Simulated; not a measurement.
## 1 ML Fe on Pt(111), fcc site, 3 substrate layers: which magnetic order is lowest

Aim: find out whether 1 ML Fe on Pt(111), fcc site, 3 substrate layers carries moments, and which collinear order costs least.

Method: PBE; plane-wave spin-polarised DFT, collinear, PAW, relaxation of atoms; PAW set soft_1.

## 1. Starting point

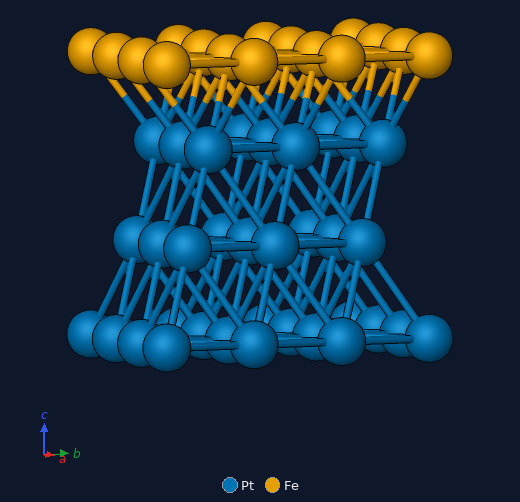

The cell as given, from the side, with the c axis up (platinum blue, iron orange). 3×3×1 cells are drawn. Some periodic images of atoms are drawn too.

The cell holds 4 atoms: 3 Pt and 1 Fe. Its edges and angles: a = 2.773 Å, b = 2.773 Å, c = 20.636 Å, α = 90.0°, β = 90.0°, γ = 120.0°. pseudomorphic film on the measured substrate lattice, hard-sphere layer spacings, unrelaxed, 14 A of vacuum. Vacuum lies along c.

Coordinates:

```cif
data_structure
_symmetry_space_group_name_H-M 'P 1'
_symmetry_Int_Tables_number 1
_cell_length_a 2.7731
_cell_length_b 2.7731
_cell_length_c 20.6358
_cell_angle_alpha 90.000
_cell_angle_beta 90.000
_cell_angle_gamma 120.000
_cell_volume 137.43
loop_
_atom_site_label
_atom_site_type_symbol
_atom_site_fract_x
_atom_site_fract_y
_atom_site_fract_z
_atom_site_occupancy
Pt1 Pt 0.00000 0.00000 0.33922 1
Pt2 Pt 0.66667 0.33333 0.44894 1
Pt3 Pt 0.33333 0.66667 0.55866 1
Fe4 Fe 0.00000 0.00000 0.66078 1
```

## 2. A first, coarse relaxation

The atoms that the input leaves free are moved downhill until their forces fall under the threshold; the cell stays fixed.

input.yaml reads:

```yaml
crystal:
  lattice:
    - [2.773131, 0.0, 0.0]
    - [-1.386566, 2.401602, 0.0]
    - [0.0, 0.0, 20.635847]
  atoms:
    - { symbol: Pt, position: [0.0, 0.0, 0.339216] }
    - { symbol: Pt, position: [0.666667, 0.333333, 0.44894] }
    - { symbol: Pt, position: [0.333333, 0.666667, 0.558664] }
    - { symbol: Fe, position: [0.0, 0.0, 0.660784], spin: 2.8 }
magnetization:
  spin_polarized: true
kpoints:
  mp_grid: { grid: [10, 10, 1] }
hamiltonian:
  xc: pbe
  pseudopotentials: { kind: paw, paw: { folder: soft_1 } }
scf:
  occupations: { method: fermi_dirac, width: 0.15 }
  lower_state_search: "off"
relax:
  adjacent_minimum: "off"
  f_tol: 0.05
  max_steps: 40
```

On the command line:

```sh
$ dft run input.yaml --threads 4 --pin off --max-ram 8192MiB --backend cpu --events-out ev --progress --plain --runs-dir out
```

Numbers of over 12 decimals in the logs are rounded to 6 here.

Output:

```text
Warning: the atoms were moved onto the symmetric positions of the space group found under crystal.symmetry.tolerance 1.0e-5 (fractional; no operation is sought that the atoms, as they stand in a round, miss by more than twice it, and no atom is moved by as much as it), and the run uses the moved positions. Before a round's move an operation carried an atom to 2.77e-6 Å from where it should land, the largest such dist [...]
band count auto-derived: 45 (N_el = 70.0; filled up to band 35; 44 by the electrons, moments and atoms)
Engine: dft, aarch64-unknown-linux-gnu
Pseudopotentials: kind: paw
Pseudopotential: Pt, paw, valence charge 18, recommended cutoff 420 eV (normal), soft_1/Pt.paw
Pseudopotential: Fe, paw, valence charge 16, recommended cutoff 420 eV (normal), soft_1/Fe.paw
Functional definition: PBE
  parameter kappa = 0.804
  parameter beta = 0.066725
  exchange = pbe_x(kappa = kappa, mu = beta*pi^2/3)
  correlation = pbe_c(beta = beta)
Crystal: 4 atoms, lattice volume = 137.434 Å³
Basis set: ecut = 420 eV, 2697 PW (Γ), exchange–correlation on 40×40×288 points (8 copies of the dense FFT grid, shifted against one another)
Bands: 45, of which v1, the nominal top of the filled ones, is band 35 counted from 1 (34 counted from 0)
Symmetry: 6 space group operations
Space group: P3m1 (ITA 156), of the structure as read, at distance tolerance 5.2e-5 Å
Magnetic group: BNS 156.49 (UNI 1279), of the structure as read, at distance tolerance 5.2e-5 Å
k-points: 14 of 100 (time reversal used)
Non-local potential: Pt, projectors of the file, l = 0: 3, l = 1: 2, l = 2: 2, l = 3: 1
Non-local potential: Fe, projectors of the file, l = 0: 3, l = 1: 2, l = 2: 3, l = 3: 1
PAW form: soft (Blöchl's): semilocal exchange-correlation on the pseudo side does not see the compensation charge
PAW one-centre angular grid: Pt, 590 points (default); XC on 64 Gauss nodes
PAW one-centre angular grid: Fe, 590 points (default); XC on 64 Gauss nodes
Initial density: superposition of atomic densities (neutral atoms: chi_scale 0, normalization atom)
Starting moments: Σ|m| = 2.8 μB on 1 of 4 sites
Initial wavefunctions: pseudopotential atomic-orbital guess
Functional: x = pbe(κ = 0.804, μ = 0.219515), c = pbe(β = 0.066725)
SCF iter   1: F=—  HF=-42059.663986 eV  |F-HF|=—  |Δ(HF+E_count)|=         —  Δρ=1.84e-1 (↑6.10e-2 ↓1.84e-1)  dr2=3.89e2  dr2_m=7.04e0  M=0.418 μB ∫|m|=0.538 μB  β_m=0.30  ethr=3.10e-3  ⟨swp⟩=9.1  Hψ=5673  notcnv=0  defer=6
preconditioner: auto → LDOS  [metal: Δε(μ)=0.048 eV  Ē_g=7.739 eV  σ=0.150 eV  W_gap=0.08  n_scr=16 (ndim 8)  ℏωp=19.5 eV  f_vac=0.511  D(μ)=4.23/eV (n_scr^D=14)]
spin=Collinear: LDOS preconditioning applied to the charge; magnetization (m = ρ↑ − ρ↓) channel mixes plain (no charge-response kernel on spin).
SCF iter   2: F=—  HF=-42053.980025 eV  |F-HF|=—  |Δ(HF+E_count)|=    5.68e0  Δρ=4.70e-2 (↑3.81e-2 ↓4.70e-2)  dr2=6.95e1  dr2_m=5.94e-2  M=1.801 μB ∫|m|=1.961 μB  β_m=0.30  ethr=3.10e-3  ⟨swp⟩=2.9  Hψ=2310  notcnv=0  defer=22
SCF iter   3: F=—  HF=-42053.071080 eV  |F-HF|=—  |Δ(HF+E_count)|=   9.09e-1  Δρ=4.56e-2 (↑1.61e-2 ↓4.56e-2)  dr2=8.56e0  dr2_m=1.08e0  M=2.842 μB ∫|m|=2.970 μB  β_m=1.00  ethr=3.10e-3  ⟨swp⟩=2.6  Hψ=2099  notcnv=0  defer=28
SCF iter   4: F=—  HF=-42052.970422 eV  |F-HF|=—  |Δ(HF+E_count)|=   1.01e-1  Δρ=1.06e-2 (↑6.02e-3 ↓1.06e-2)  dr2=2.55e-1  dr2_m=5.43e-2  M=3.020 μB ∫|m|=3.212 μB  β_m=1.00  ethr=3.10e-3  ⟨swp⟩=2.0  Hψ=1578  notcnv=0  defer=26
SCF iter   5: F=—  HF=-42053.067606 eV  |F-HF|=—  |Δ(HF+E_count)|=   9.72e-2  Δρ=2.79e-3 (↑2.79e-3 ↓2.44e-3)  dr2=3.53e-2  dr2_m=3.84e-3  M=3.046 μB ∫|m|=3.265 μB  β_m=0.30  ethr=3.65e-4  ⟨swp⟩=2.1  Hψ=1866  notcnv=0  defer=26
Mixer restart at iter 5: flushing history
spin-set hold released at iteration 5 (site moments contracting): the magnetisation degrees of freedom join the quasi-Newton model from the next iteration; the mixer history was flushed
SCF iter   6: F=—  HF=-42053.180522 eV  |F-HF|=—  |Δ(HF+E_count)|=   1.13e-1  Δρ=4.49e-3 (↑2.98e-3 ↓4.49e-3)  dr2=5.33e-2  dr2_m=1.65e-2  M=3.124 μB ∫|m|=3.343 μB  β_m=0.65  ethr=5.04e-5  ⟨swp⟩=1.8  Hψ=1534  notcnv=0  defer=26
SCF iter   7: F=—  HF=-42053.291867 eV  |F-HF|=—  |Δ(HF+E_count)|=   1.11e-1  Δρ=8.28e-3 (↑3.05e-3 ↓8.28e-3)  dr2=3.86e-1  dr2_m=3.70e-2  M=3.242 μB ∫|m|=3.463 μB  β_m=0.82  ethr=5.04e-5  ⟨swp⟩=2.0  Hψ=2106  notcnv=0  defer=26
SCF iter   8: F=—  HF=-42053.324059 eV  |F-HF|=—  |Δ(HF+E_count)|=   3.22e-2  Δρ=5.71e-3 (↑3.94e-3 ↓5.71e-3)  dr2=2.45e-1  dr2_m=1.32e-3  M=3.302 μB ∫|m|=3.538 μB  β_m=0.66  ethr=5.04e-5  ⟨swp⟩=2.2  Hψ=2213  notcnv=0  defer=26
SCF iter   9: F=—  HF=-42053.311485 eV  |F-HF|=—  |Δ(HF+E_count)|=   1.26e-2  Δρ=2.29e-3 (↑7.04e-4 ↓2.29e-3)  dr2=9.27e-3  dr2_m=2.09e-3  M=3.213 μB ∫|m|=3.458 μB  β_m=0.70  ethr=5.04e-5  ⟨swp⟩=2.0  Hψ=2377  notcnv=0  defer=26
SCF iter  10: F=—  HF=-42053.313412 eV  |F-HF|=—  |Δ(HF+E_count)|=   1.93e-3  Δρ=6.59e-4 (↑6.59e-4 ↓3.63e-4)  dr2=1.01e-3  dr2_m=1.06e-4  M=3.231 μB ∫|m|=3.479 μB  β_m=0.66  ethr=1.32e-5  ⟨swp⟩=2.2  Hψ=2063  notcnv=0  defer=26
SCF iter  11: F=—  HF=-42053.313443 eV  |F-HF|=—  |Δ(HF+E_count)|=   3.12e-5  Δρ=1.90e-4 (↑1.54e-4 ↓1.90e-4)  dr2=1.31e-4  dr2_m=2.73e-5  M=3.226 μB ∫|m|=3.476 μB  β_m=0.63  ethr=1.45e-6  ⟨swp⟩=3.0  Hψ=2308  notcnv=0  defer=26
SCF iter  12: F=—  HF=-42053.313471 eV  |F-HF|=—  |Δ(HF+E_count)|=   2.79e-5  Δρ=1.44e-4 (↑5.96e-5 ↓1.44e-4)  dr2=2.02e-4  dr2_m=1.01e-5  M=3.224 μB ∫|m|=3.476 μB  β_m=0.82  ethr=1.87e-7  ⟨swp⟩=2.2  Hψ=1917  notcnv=0  defer=26
SCF iter  13: F=—  HF=-42053.313489 eV  |F-HF|=—  |Δ(HF+E_count)|=   1.76e-5  Δρ=8.28e-5 (↑3.95e-5 ↓8.28e-5)  dr2=6.63e-5  dr2_m=1.99e-6  M=3.225 μB ∫|m|=3.476 μB  β_m=0.81  ethr=1.87e-7  ⟨swp⟩=1.4  Hψ=1250  notcnv=0  defer=26
SCF iter  14: F=-42053.313483 eV  HF=-42053.313493 eV  |F-HF|=1.03e-5  |Δ(HF+E_count)|=   4.43e-6  Δρ=3.94e-5 (↑1.78e-5 ↓3.94e-5)  dr2=1.06e-5  dr2_m=2.75e-7  M=3.226 μB ∫|m|=3.478 μB  ethr=8.93e-8  ⟨swp⟩=4.0  Hψ=3617  notcnv=0
SCF 1 converged in 14 iterations: F = -42053.313483 eV  dr2 = 1.06e-5
[...]
relax step   1: F+E_penalty+E_count = -42053.31348298 eV  Δ(F+E_penalty+E_count) = +0.000e0 eV  max|allowed force component| = 9.454e-1 eV/Å  Δτ_max = 0.0000 Å  (14 SCF iters, dr2 threshold 6.25e-5 eV, accepted)
[...]
relax step   2: F+E_penalty+E_count = -42053.37108125 eV  Δ(F+E_penalty+E_count) = -5.760e-2 eV  max|allowed force component| = 2.711e-1 eV/Å  Δτ_max = 0.1901 Å  (8 SCF iters, dr2 threshold 5.59e-5 eV, accepted)
[...]
relax step   4: F+E_penalty+E_count = -42053.38732433 eV  Δ(F+E_penalty+E_count) = -8.240e-4 eV  max|allowed force component| = 1.405e-3 eV/Å  Δτ_max = 0.0142 Å  (9 SCF iters, accepted)
SCF converged after 9 iterations
Magnetization: 3.2642 μB (36.6321 up, 33.3679 down)
Absolute magnetization: 3.5023 μB (∫|ρ↑−ρ↓|, with the PAW one-centre terms)
Spin contamination: 0.4055 ħ² per cell (⟨S²⟩ above its minimum at these occupations)
Per-site moments (μB) at R_I (Å): [(-0.030882, 1.143917), (-0.00468905, 1.143917), (0.268860, 1.078903), (3.024016, 1.078903)]
Free energy (F): -42053.387324 eV
Harris-Foulkes:  -42053.387324 eV  (|F-HF|=9.17e-10)
Internal energy: -42052.967823 eV  (E = F + TS)
E sigma→0 (E₀):  -42053.177574 eV
Entropy (-TS):   -0.419501 eV (-104.875 meV/atom)
Fermi energy:    6.300107 eV
--- Per-component energies (eV) ---
  E_band       = -1702.772986
  E_kinetic    = 2112.396542
  E_local      = -81653.494016  (includes V_loc(G=0)·N_el)
  E_nonlocal   = 905.175638
  E_hartree    = 39581.919961
  E_xc         = -802.934752
  E_vxc        = -949.797823  (∫ρ·V_xc dr)
  E_paw        = -29835.519977  (= ΣΔE_a)
  E_vpaw       = -1280.900692  (= ΣTr[D̂ρ^β])
  E_aug_tail   = 0.002285  (compensation charges beyond the density's cutoff)
  E_ewald      = 27639.486495
  E_smearing   = -0.419501  (= −TS)
  E_closure    = 0.000000  (closes the sum)
  Σ components = -42053.387324   (vs F -42053.387324, Δ=0.00e0)
--- Forces (eV/Å), atoms counted from 1 ---
  atom   1  Pt    -0.00000000     0.00000000    -0.00093853
  atom   2  Pt     0.00000000     0.00000000     0.00105371
  atom   3  Pt    -0.00000000    -0.00000000     0.00130693
  atom   4  Fe    -0.00000000    -0.00000000    -0.00139961
  max |Σ_I F_I| component: 2.25e-5 eV/Å
--- Relaxed structure (4 steps of the walk, 4 accepted, 0 SCFs on fresh bases) ---
  F+E_penalty+E_count = -42053.38732433 eV   max|allowed force component| = 1.405e-3 eV/Å
  atoms:
    - { symbol: Pt, position: [-3.209156433829247e-18, 1.6045785062226575e-18, 0.333389] }
    - { symbol: Pt, position: [0.666667, 0.333333, 0.447524] }
    - { symbol: Pt, position: [0.333333, 0.666667, 0.563233] }
    - { symbol: Fe, position: [1.4726181837908708e-18, -7.363092246531496e-19, 0.663458] }
```

Run time: 17 s. Hardware: 4 threads of Arm Neoverse V1, shared host; peak memory 0.49 GiB; 65 s of CPU time.

Relaxation path:

| step | energy less that of the first step (eV) | largest force component (eV/Å) |
| --- | --- | --- |
| 1 | 0.0000 | 0.9454 |
| 2 | -0.0576 | 0.2711 |
| 3 | -0.0730 | 0.0706 |
| 4 | -0.0738 | 0.0014 |

Forces are held to the 6 operations that the run works with; a distortion that breaks them can't arise in this run.

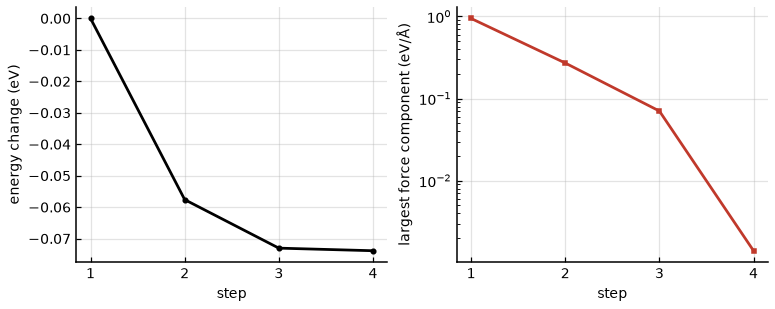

Energy and largest force along the relaxation.

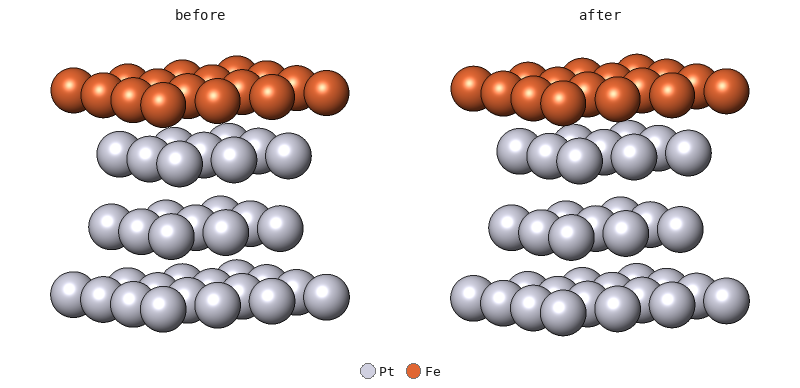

Before and after, at one scale.

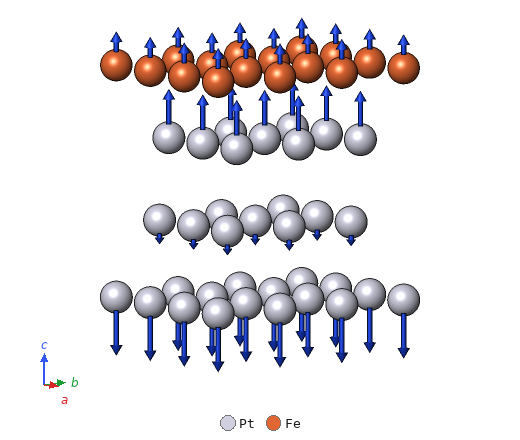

Displacements in the relaxation, exaggerated; the longest in the cell stands for 0.12 Å. 3×3×1 cells are drawn. Some periodic images of atoms are drawn too.

The atoms that moved most (Å):

| atom | dx | dy | dz | length |
| --- | --- | --- | --- | --- |
| Pt1 | 0.000 | 0.000 | -0.120 | 0.120 |
| Pt3 | 0.000 | 0.000 | 0.094 | 0.094 |
| Fe4 | 0.000 | 0.000 | 0.055 | 0.055 |
| Pt2 | 0.000 | 0.000 | -0.029 | 0.029 |

Final coordinates:

```xyz
4
Lattice="2.7731 0.0000 0.0000 -1.3866 2.4016 0.0000 0.0000 0.0000 20.6358" Properties=species:S:1:pos:R:3
Pt    0.0000    0.0000    6.8798
Pt    1.3866    0.8005    9.2350
Pt    0.0000    1.6011   11.6228
Fe    0.0000    0.0000   13.6910
```

The relaxation ends 18 meV an atom lower, with a largest force component of 0.0014 eV/Å.

## 3. Relaxing the structure

The relaxation goes on from the geometry reached so far.

input.yaml, the sections that differ from step 2:

```yaml
crystal:
  lattice:
    - [2.77313106, 2.9e-07, 0.0]
    - [-1.38656578, 2.4016018, 0.0]
    - [0.0, 0.0, 20.635847]
  atoms:
    - { symbol: Pt, position: [0.0, 0.0, 0.33338934] }
    - { symbol: Pt, position: [0.66666667, 0.33333333, 0.44752391] }
    - { symbol: Pt, position: [0.33333333, 0.66666667, 0.56323301] }
    - { symbol: Fe, position: [0.0, 0.0, 0.66345774], spin: 2.8 }
kpoints:
  mp_grid: { grid: [14, 14, 1] }
relax:
  adjacent_minimum: "off"
  f_tol: 0.01
  max_steps: 60
# magnetization, hamiltonian, scf: as in step 2
```

Output:

```text
[...]
Crystal: 4 atoms, lattice volume = 137.434 Å³
Basis set: ecut = 420 eV, 2697 PW (Γ), exchange–correlation on 40×40×288 points (8 copies of the dense FFT grid, shifted against one another)
Bands: 45, of which v1, the nominal top of the filled ones, is band 35 counted from 1 (34 counted from 0)
Symmetry: 6 space group operations
[...]
k-points: 24 of 196 (time reversal used)
[...]
Starting moments: Σ|m| = 2.8 μB on 1 of 4 sites
[...]
SCF iter   1: F=—  HF=-42059.524065 eV  |F-HF|=—  |Δ(HF+E_count)|=         —  Δρ=1.82e-1 (↑6.04e-2 ↓1.82e-1)  dr2=3.89e2  dr2_m=6.91e0  M=0.474 μB ∫|m|=0.571 μB  β_m=0.30  ethr=3.10e-3  ⟨swp⟩=8.6  Hψ=9503  notcnv=0  defer=3
[...]
SCF iter  16: F=-42053.405737 eV  HF=-42053.405737 eV  |F-HF|=7.67e-8  |Δ(HF+E_count)|=   6.55e-8  Δρ=4.85e-6 (↑2.95e-6 ↓4.85e-6)  dr2=8.86e-8  dr2_m=4.52e-9  M=3.244 μB ∫|m|=3.481 μB  ethr=3.57e-9  ⟨swp⟩=3.0  Hψ=7093  notcnv=0
SCF 1 converged in 16 iterations: F = -42053.405737 eV  dr2 = 8.86e-8
[...]
relax step   1: F+E_penalty+E_count = -42053.40573678 eV  Δ(F+E_penalty+E_count) = +0.000e0 eV  max|allowed force component| = 4.285e-2 eV/Å  Δτ_max = 0.0000 Å  (16 SCF iters, dr2 threshold 2.50e-6 eV, accepted)
[...]
relax step   2: F+E_penalty+E_count = -42053.40550635 eV  Δ(F+E_penalty+E_count) = +2.304e-4 eV  max|allowed force component| = 7.122e-2 eV/Å  Δτ_max = 0.0149 Å  (8 SCF iters, dr2 threshold 1.15e-7 eV, rejected (line search))
[...]
relax step   3: F+E_penalty+E_count = -42053.40593965 eV  Δ(F+E_penalty+E_count) = -2.029e-4 eV  max|allowed force component| = 1.665e-3 eV/Å  Δτ_max = 0.0054 Å  (8 SCF iters, accepted)
SCF converged after 8 iterations
Magnetization: 3.2450 μB (36.6225 up, 33.3775 down)
Absolute magnetization: 3.4832 μB (∫|ρ↑−ρ↓|, with the PAW one-centre terms)
[...]
Per-site moments (μB) at R_I (Å): [(-0.030946, 1.143917), (-0.00696799, 1.143917), (0.250925, 1.080006), (3.023961, 1.080006)]
Free energy (F): -42053.405940 eV
[...]
Internal energy: -42052.995167 eV  (E = F + TS)
E sigma→0 (E₀):  -42053.200553 eV
Entropy (-TS):   -0.410773 eV (-102.693 meV/atom)
Fermi energy:    6.289438 eV
[...]
--- Forces (eV/Å), atoms counted from 1 ---
  atom   1  Pt    -0.00000000     0.00000000    -0.00080300
  atom   2  Pt    -0.00000000     0.00000000     0.00165423
  atom   3  Pt     0.00000000    -0.00000000    -0.00049783
  atom   4  Fe     0.00000000    -0.00000000    -0.00039763
  max |Σ_I F_I| component: 4.42e-5 eV/Å
--- Relaxed structure (3 steps of the walk, 2 accepted, 0 SCFs on fresh bases) ---
  F+E_penalty+E_count = -42053.40593965 eV   max|allowed force component| = 1.665e-3 eV/Å
  atoms:
    - { symbol: Pt, position: [-1.7504949647255433e-19, 0, 0.333652] }
    - { symbol: Pt, position: [0.666667, 0.333333, 0.447404] }
    - { symbol: Pt, position: [0.333333, 0.666667, 0.563080] }
    - { symbol: Fe, position: [0, 0, 0.663468] }
```

It took 22 s on 4 threads; peak memory 0.56 GiB; 84 s of CPU time.

Step by step:

| step | energy less that of the first step (eV) | largest force component (eV/Å) |
| --- | --- | --- |
| 1 | 0.0000 | 0.0429 |
| 2 | 0.0002 | 0.0712 |
| 3 | -0.0002 | 0.0017 |

Relaxation step 2 was tried and not accepted.

Forces are held to the 6 operations that the run works with; a distortion that breaks them can't arise in this run.

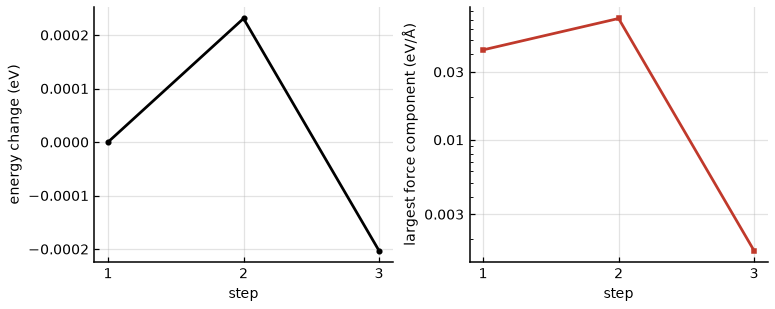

Energy and largest force along the relaxation.

The relaxed structure:

```xyz
4
Lattice="2.7731 0.0000 0.0000 -1.3866 2.4016 0.0000 0.0000 0.0000 20.6358" Properties=species:S:1:pos:R:3
Pt    0.0000    0.0000    6.8852
Pt    1.3866    0.8005    9.2326
Pt    0.0000    1.6011   11.6196
Fe    0.0000    0.0000   13.6912
```

(Part 1 of 2 ends here.)

[Logs and program files are shortened in this print: banners, set-up blocks, solver, clock and traceback lines can be left out without a mark of their own.]

[Logs are printed without paths, hosts, clocks, repeated set-up lines and the standing remarks that a program may print on its own settings, such as how far it seeks lower states.]

[Hosts, paths, dates, database ids (printed as entryN), source tags and the programs' standing remarks are cut or masked in the printed files.]

[Where a cell is said to come from a database of computed structures, the database is the Materials Project.]
